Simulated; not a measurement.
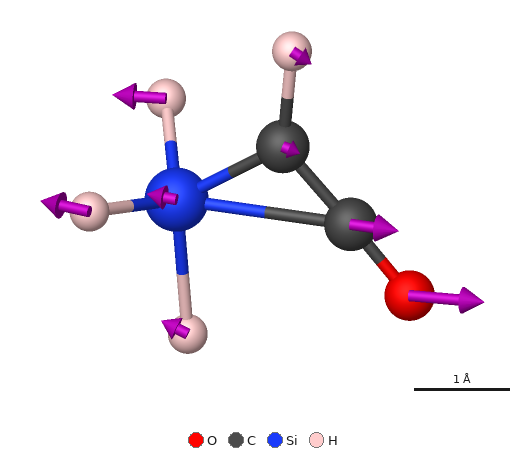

This is a relaxation of C$_{2}$H$_{4}$OSi. The starting structure is drawn; purple arrows show the displacements, at their true length. The two geometries are superimposed by the best rigid fit.

Style: ball-and-stick. Shown at a tilt.



Computed with RKS PBE-D4/def2-SVP. Set-up: force threshold 0.03 eV/Å; at most 250 steps.

Q: Atoms of which element are displaced furthest, and by how much?

A: Oxygen: up to 0.83 Å, against 0.58 Å for hydrogen.

Q: What happened in the run?

A: The energy falls by 10.336 eV in 9 accepted moves (10 points after the start). Largest force component: 32 eV/Å at the start, 0.0082 eV/Å at the end. The line search rejected the trial step at point 8 of the run, counted from 0. The O atom moves most after the best rigid fit: 0.83 Å. By element the largest moves are O 0.83 Å, H 0.58 Å, C 0.53 Å, Si 0.33 Å. Near-neighbour distances that change, for instance: O–Si 2.677 → 3.804 Å, C–Si 1.930 → 2.797 Å, C–Si 1.445 → 1.869 Å, C–C 1.104 → 1.325 Å. Bond angles that change, for instance: C–C–Si 97.5° → 121.4°, H–Si–H 123.4° → 107.9°, C–C–H 132.0° → 117.4°.

Time and hardware: a run of the calculation behind this (8 atoms in its input) needed 21 s of wall time on 2 threads of Intel Xeon Platinum 8259CL. The command was `dft run in.yaml --threads 2 --pin off --events-out ev --progress --plain --max-ram 4352MiB`. The host was shared with other jobs. The program was a development build.
